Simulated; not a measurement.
Ge8HN: geometry relaxation (part 1 of 3)

Ge8HN (slab, 10 atoms in the cell), computed with DFT PBE+D3(BJ), scalar-relativistic, plane waves, PAW.

The run did not end well. It belongs to a series of runs on one base structure; here: NH at a top Ge site, atoms relaxed.

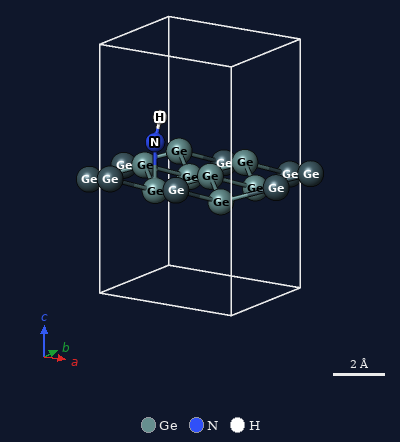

Figure 1. The input geometry (ball-and-stick view of the cell of the calculation, with the vacuum cut short, seen slightly off an axis; neighbours outside the cell are drawn fainter). An atom can appear more than once, as a periodic image.

**Input**
```yaml
crystal:
  lattice:
    - [8.0422683455, 0.0, 0.0]
    - [-4.0211341728, 6.9648086913, 0.0]
    - [0.0, 0.0, 19.9229897231]
  atoms:
    - { symbol: Ge, position: [0.1666666667, 0.3333333333, 0.4609242815] }
    - { symbol: Ge, position: [0.1666666667, 0.8333333333, 0.4609242815] }
    - { symbol: Ge, position: [0.6666666667, 0.3333333333, 0.4609242815] }
    - { symbol: Ge, position: [0.6666666667, 0.8333333333, 0.4609242815] }
    - { symbol: Ge, position: [0.3333333333, 0.1666666667, 0.426642794] }
    - { symbol: Ge, position: [0.3333333333, 0.6666666667, 0.426642794] }
    - { symbol: Ge, position: [0.8333333333, 0.1666666667, 0.426642794] }
    - { symbol: Ge, position: [0.8333333333, 0.6666666667, 0.426642794] }
    - { symbol: "N", position: [0.3333333333, 0.1666666667, 0.5231639361], spin: 2.0 }
    - { symbol: H, position: [0.3594940809, 0.1900017473, 0.573357206] }
basis:
  ecutwfc: 600.0
  fft_grid_basis: typed
kpoints:
  mp_grid: { grid: [6, 6, 1] }
hamiltonian:
  xc: pbe
  dispersion: d3bj
  pseudopotentials: { kind: paw }
scf:
  occupations: { method: gaussian, width: 0.05 }
output:
  forces: true
  eigenvalues: true
  populations: true
efield:
  axis: 3
  dipole_correction: true
  ramp_width: 0.04
magnetization:
  spin_polarized: true
relax:
  adjacent_minimum: "off"
  f_tol: 0.04
  max_steps: 40
```

Run on 4 threads of Arm Neoverse V2, 24 GiB of memory available, shared host.

Run as:
```bash
dft run input.yaml --threads 4 --pin off --max-ram 8847MiB --backend cpu --events-out ev --progress --plain --runs-dir out
```

**The program's output**
```
Engine: dft, aarch64-unknown-linux-gnu
Pseudopotentials: kind: paw
Pseudopotential: Ge, paw, valence charge 14, recommended cutoff 420 eV (normal), Ge.paw
Pseudopotential: N, paw, valence charge 5, recommended cutoff 420 eV (normal), N.paw
Pseudopotential: H, paw, valence charge 1, recommended cutoff 420 eV (normal), H.paw
Functional definition: PBE
  parameter kappa = 0.804
  parameter beta = 0.06672455060314922
  exchange = pbe_x(kappa = kappa, mu = beta*pi^2/3)
  correlation = pbe_c(beta = beta)
Crystal: 10 atoms, lattice volume = 1115.944 Å³
Basis set: ecut = 600 eV, 37249 PW (Γ), exchange–correlation on 144×144×320 points (8 copies of the dense FFT grid, shifted against one another)
Bands: 72, of which v1, the nominal top of the filled ones, is band 59 counted from 1 (58 counted from 0)
Symmetry: 1 space group operations
k-points: 20 of 36 (time reversal used)
Non-local potential: Ge, projectors of the file, l = 0: 2, l = 1: 2, l = 2: 3, l = 3: 1
Non-local potential: N, projectors of the file, l = 0: 2, l = 1: 2, l = 2: 1
Non-local potential: H, projectors of the file, l = 0: 2, l = 1: 1
PAW form: soft (Blöchl's): semilocal exchange-correlation on the pseudo side does not see the compensation charge
PAW one-centre angular grid: Ge, 590 points (default); XC on 64 Gauss nodes
PAW one-centre angular grid: N, 110 points (default); XC on 64 Gauss nodes
PAW one-centre angular grid: H, 110 points (default); XC on 64 Gauss nodes
Initial density: superposition of atomic densities (neutral atoms: chi_scale 0, normalization atom)
Starting moments: Σ|m| = 2 μB on 1 of 10 sites
Initial wavefunctions: pseudopotential atomic-orbital guess
Functional: x = pbe(κ = 0.804, μ = 0.2195149727645171), c = pbe(β = 0.06672455060314922)
SCF iter   1: F=—  HF=-34756.994664 eV  |F-HF|=—  |Δ(HF+E_count)|=         —  Δρ=2.60e-2 (↑7.99e-3 ↓2.60e-2)  dr2=1.65e1  dr2_m=1.42e0  M=0.167 μB ∫|m|=0.621 μB  β_m=0.30  ethr=3.10e-3  p=-0.000 e·Å  D=-4.79e-9 V/Å  ΔV_dip=0.00 eV  dr2_dipole=1.23e-1  V_vac-E_F(+/−)=6.15/6.15 eV  ⟨swp⟩=9.2  Hψ=12023  notcnv=0  defer=25
efield: sawtooth ramp at fractional position 0.9800 (placed from the atoms, in the widest stretch of the axis that holds none; the zero of the levels goes with the place), width 0.0400; the density the first Hamiltonian is built on has a dipole p = -0.000 e·Å; the dipole correction subtracts the counter field D = -4.79e-9 V/Å, which shifts the + side's vacuum level by +0.00 eV against the − side's; the planar-averaged density in the ramp window peaks in size at 1.1e-6 e/Å³
preconditioner: auto → LDOS  [metal: Δε(μ)=0.018 eV  Ē_g=8.287 eV  σ=0.050 eV  W_gap=0.20  n_scr=136 (ndim 8)  ℏωp=6.7 eV  f_vac=0.734  D(μ)=4.95/eV (n_scr^D=4)]
spin=Collinear: LDOS preconditioning applied to the charge; magnetization (m = ρ↑ − ρ↓) channel mixes plain (no charge-response kernel on spin).
SCF iter   2: F=—  HF=-34756.161101 eV  |F-HF|=—  |Δ(HF+E_count)|=   8.34e-1  Δρ=1.91e-2 (↑6.22e-3 ↓1.91e-2)  dr2=1.07e1  dr2_m=6.60e-1  M=0.195 μB ∫|m|=0.529 μB  β_m=0.30  ethr=3.10e-3  p=0.071 e·Å  D=1.15e-2 V/Å  ΔV_dip=-0.23 eV  dr2_dipole=1.33e-1  V_vac-E_F(+/−)=5.54/5.77 eV  ⟨swp⟩=2.0  Hψ=4000  notcnv=0  defer=219  κ⁻¹=1.0e0(r=1)
SCF iter   3: F=—  HF=-34754.633231 eV  |F-HF|=—  |Δ(HF+E_count)|=    1.53e0  Δρ=6.48e-3 (↑6.48e-3 ↓5.12e-3)  dr2=7.59e-1  dr2_m=2.05e-1  M=0.684 μB ∫|m|=0.817 μB  β_m=0.30  ethr=3.10e-3  p=0.202 e·Å  D=3.28e-2 V/Å  ΔV_dip=-0.65 eV  dr2_dipole=4.67e-2  V_vac-E_F(+/−)=3.80/4.46 eV  ⟨swp⟩=3.7  Hψ=5350  notcnv=0  defer=249  κ⁻¹=6.7e-3(r=2)
SCF iter   4: F=—  HF=-34754.793091 eV  |F-HF|=—  |Δ(HF+E_count)|=   1.60e-1  Δρ=6.90e-3 (↑2.13e-3 ↓6.90e-3)  dr2=1.13e0  dr2_m=1.45e-1  M=0.436 μB ∫|m|=0.631 μB  β_m=0.30  ethr=6.43e-4  p=0.076 e·Å  D=1.23e-2 V/Å  ΔV_dip=-0.24 eV  dr2_dipole=2.82e-2  V_vac-E_F(+/−)=4.49/4.73 eV  ⟨swp⟩=3.2  Hψ=4510  notcnv=0  defer=240  κ⁻¹=1.7e-3(r=3)
SCF iter   5: F=—  HF=-34754.752600 eV  |F-HF|=—  |Δ(HF+E_count)|=   4.05e-2  Δρ=4.34e-3 (↑1.64e-3 ↓4.34e-3)  dr2=2.96e-1  dr2_m=7.71e-2  M=0.446 μB ∫|m|=0.619 μB  β_m=0.30  ethr=6.43e-4  p=0.041 e·Å  D=6.60e-3 V/Å  ΔV_dip=-0.13 eV  dr2_dipole=6.28e-3  V_vac-E_F(+/−)=4.40/4.53 eV  ⟨swp⟩=2.0  Hψ=3228  notcnv=0  defer=242  κ⁻¹=1.7e-4(r=4)
SCF iter   6: F=—  HF=-34754.751008 eV  |F-HF|=—  |Δ(HF+E_count)|=   1.59e-3  Δρ=2.32e-3 (↑1.82e-3 ↓2.32e-3)  dr2=1.44e-2  dr2_m=4.27e-2  M=0.454 μB ∫|m|=0.614 μB  β_m=0.30  ethr=2.51e-4  p=0.022 e·Å  D=3.62e-3 V/Å  ΔV_dip=-0.07 eV  dr2_dipole=4.24e-4  V_vac-E_F(+/−)=4.37/4.44 eV  ⟨swp⟩=2.1  Hψ=3549  notcnv=0  defer=242  κ⁻¹=3.1e-5(r=5)
SCF iter   7: F=—  HF=-34754.764430 eV  |F-HF|=—  |Δ(HF+E_count)|=   1.34e-2  Δρ=1.85e-3 (↑1.48e-3 ↓1.85e-3)  dr2=3.89e-3  dr2_m=2.81e-2  M=0.431 μB ∫|m|=0.586 μB  β_m=1.14  ethr=1.22e-5  p=0.011 e·Å  D=1.72e-3 V/Å  ΔV_dip=-0.03 eV  dr2_dipole=1.73e-5  V_vac-E_F(+/−)=4.41/4.45 eV  ⟨swp⟩=2.1  Hψ=4000  notcnv=0  defer=237
Mixer restart at iter 7: flushing history
spin-set hold released at iteration 7 (site moments contracting): the magnetisation degrees of freedom join the quasi-Newton model from the next iteration; the mixer history was flushed
SCF iter   8: F=—  HF=-34754.782354 eV  |F-HF|=—  |Δ(HF+E_count)|=   1.79e-2  Δρ=7.43e-4 (↑3.59e-4 ↓7.43e-4)  dr2=5.33e-3  dr2_m=2.85e-3  M=0.380 μB ∫|m|=0.514 μB  β_m=0.37  ethr=3.30e-6  p=0.012 e·Å  D=1.98e-3 V/Å  ΔV_dip=-0.04 eV  dr2_dipole=5.09e-5  V_vac-E_F(+/−)=4.42/4.46 eV  ⟨swp⟩=3.0  Hψ=3689  notcnv=0  defer=237
density mixer auto → msr1: a metal under ldos (density of states about μ 0.64 of a free-electron gas's, 136 screened modes)
SCF iter   9: F=—  HF=-34754.786562 eV  |F-HF|=—  |Δ(HF+E_count)|=   4.21e-3  Δρ=3.99e-4 (↑2.40e-4 ↓3.99e-4)  dr2=3.22e-3  dr2_m=7.99e-4  M=0.354 μB ∫|m|=0.468 μB  β_m=0.69  ethr=3.30e-6  p=0.014 e·Å  D=2.25e-3 V/Å  ΔV_dip=-0.04 eV  dr2_dipole=5.96e-5  V_vac-E_F(+/−)=4.43/4.48 eV  ⟨swp⟩=2.4  Hψ=3500  notcnv=0  defer=237
SCF iter  10: F=—  HF=-34754.791537 eV  |F-HF|=—  |Δ(HF+E_count)|=   4.98e-3  Δρ=1.84e-4 (↑1.06e-4 ↓1.84e-4)  dr2=3.42e-4  dr2_m=1.99e-4  M=0.311 μB ∫|m|=0.387 μB  β_m=0.84  ethr=2.73e-6  p=0.013 e·Å  D=2.17e-3 V/Å  ΔV_dip=-0.04 eV  dr2_dipole=5.76e-6  V_vac-E_F(+/−)=4.45/4.49 eV  ⟨swp⟩=2.5  Hψ=3531  notcnv=0  defer=237
SCF iter  11: F=—  HF=-34754.792011 eV  |F-HF|=—  |Δ(HF+E_count)|=   4.74e-4  Δρ=7.44e-5 (↑7.44e-5 ↓7.32e-5)  dr2=4.87e-5  dr2_m=5.17e-5  M=0.279 μB ∫|m|=0.336 μB  β_m=0.90  ethr=2.90e-7  p=0.013 e·Å  D=2.13e-3 V/Å  ΔV_dip=-0.04 eV  dr2_dipole=4.06e-6  V_vac-E_F(+/−)=4.45/4.50 eV  ⟨swp⟩=2.2  Hψ=3926  notcnv=0  defer=237
SCF iter  12: F=—  HF=-34754.792194 eV  |F-HF|=—  |Δ(HF+E_count)|=   1.83e-4  Δρ=4.58e-5 (↑4.58e-5 ↓3.93e-5)  dr2=1.15e-5  dr2_m=1.73e-5  M=0.251 μB ∫|m|=0.296 μB  β_m=0.95  ethr=3.39e-8  p=0.012 e·Å  D=1.93e-3 V/Å  ΔV_dip=-0.04 eV  dr2_dipole=5.79e-7  V_vac-E_F(+/−)=4.46/4.50 eV  ⟨swp⟩=17.1  Hψ=15171  notcnv=0
SCF iter  13: F=—  HF=-34754.792246 eV  |F-HF|=—  |Δ(HF+E_count)|=   5.22e-5  Δρ=3.70e-5 (↑3.70e-5 ↓3.08e-5)  dr2=6.21e-6  dr2_m=1.12e-5  M=0.238 μB ∫|m|=0.278 μB  β_m=0.98  ethr=9.78e-9  p=0.012 e·Å  D=1.94e-3 V/Å  ΔV_dip=-0.04 eV  dr2_dipole=1.33e-7  V_vac-E_F(+/−)=4.46/4.50 eV  ⟨swp⟩=8.2  Hψ=10687  notcnv=0
SCF iter  14: F=—  HF=-34754.792307 eV  |F-HF|=—  |Δ(HF+E_count)|=   6.13e-5  Δρ=2.92e-5 (↑2.92e-5 ↓1.91e-5)  dr2=6.51e-6  dr2_m=5.13e-6  M=0.215 μB ∫|m|=0.248 μB  β_m=0.97  ethr=5.26e-9  p=0.012 e·Å  D=1.94e-3 V/Å  ΔV_dip=-0.04 eV  dr2_dipole=8.83e-8  V_vac-E_F(+/−)=4.46/4.50 eV  ⟨swp⟩=7.8  Hψ=10783  notcnv=0
SCF iter  15: F=—  HF=-34754.792352 eV  |F-HF|=—  |Δ(HF+E_count)|=   4.43e-5  Δρ=1.60e-5 (↑1.60e-5 ↓8.40e-6)  dr2=3.46e-6  dr2_m=1.27e-6  M=0.178 μB ∫|m|=0.202 μB  β_m=0.92  ethr=5.26e-9  p=0.012 e·Å  D=1.91e-3 V/Å  ΔV_dip=-0.04 eV  dr2_dipole=2.00e-7  V_vac-E_F(+/−)=4.46/4.50 eV  ⟨swp⟩=9.4  Hψ=11154  notcnv=0
SCF iter  16: F=—  HF=-34754.792361 eV  |F-HF|=—  |Δ(HF+E_count)|=   9.50e-6  Δρ=9.48e-6 (↑9.48e-6 ↓6.70e-6)  dr2=8.76e-7  dr2_m=5.95e-7  M=0.155 μB ∫|m|=0.174 μB  β_m=0.96  ethr=2.93e-9  p=0.012 e·Å  D=1.93e-3 V/Å  ΔV_dip=-0.04 eV  dr2_dipole=6.95e-9  V_vac-E_F(+/−)=4.46/4.50 eV  ⟨swp⟩=7.8  Hψ=9951  notcnv=0
SCF iter  17: F=—  HF=-34754.792365 eV  |F-HF|=—  |Δ(HF+E_count)|=   3.85e-6  Δρ=4.64e-6 (↑4.25e-6 ↓4.64e-6)  dr2=2.79e-7  dr2_m=1.70e-7  M=0.134 μB ∫|m|=0.151 μB  β_m=0.98  ethr=7.42e-10  p=0.012 e·Å  D=1.93e-3 V/Å  ΔV_dip=-0.04 eV  dr2_dipole=9.95e-10  V_vac-E_F(+/−)=4.46/4.50 eV  ⟨swp⟩=8.3  Hψ=9421  notcnv=0
SCF iter  18: F=-34754.792366 eV  HF=-34754.792366 eV  |F-HF|=2.65e-8  |Δ(HF+E_count)|=   9.67e-7  Δρ=2.06e-6 (↑1.81e-6 ↓2.06e-6)  dr2=6.72e-8  dr2_m=2.76e-8  M=0.128 μB ∫|m|=0.144 μB  ethr=2.37e-10  p=0.012 e·Å  D=1.93e-3 V/Å  ΔV_dip=-0.04 eV  dr2_dipole=4.75e-11  V_vac-E_F(+/−)=4.46/4.50 eV  ⟨swp⟩=7.3  Hψ=8060  notcnv=0
SCF 1 converged in 18 iterations: F = -34754.792366 eV  dr2 = 6.72e-8
  greatest PAW one-centre occupation: 0.998 electrons in one spin orbital (limit 2), on the Ge atom at site 4 (counted from 0), in its partial waves of l = 2
relax step   1: F+E_penalty+E_count = -34754.79236603 eV  Δ(F+E_penalty+E_count) = +0.000e0 eV  max|allowed force component| = 4.661e-1 eV/Å  Δτ_max = 0.0000 Å  (18 SCF iters, dr2 threshold 4.00e-5 eV, accepted)
Initial density: handed on by an earlier stage of this run
Starting moments: Σ|m| = 2 μB on 1 of 10 sites; this step starts from the density that it was given
Initial wavefunctions: those handed on with the density
iter 1 solved again at ethr=1.44e-4 eV; its pass at ethr=3.10e-3 eV (dr2=1.70e-1 eV) is discarded
```

Run time: the PBE+D3(BJ) relaxation behind this (10 atoms in its input) was stopped at its time limit after 41 min of wall time on 4 threads of Arm Neoverse V2. The machine was shared, so the time is rough. The program was a development build.
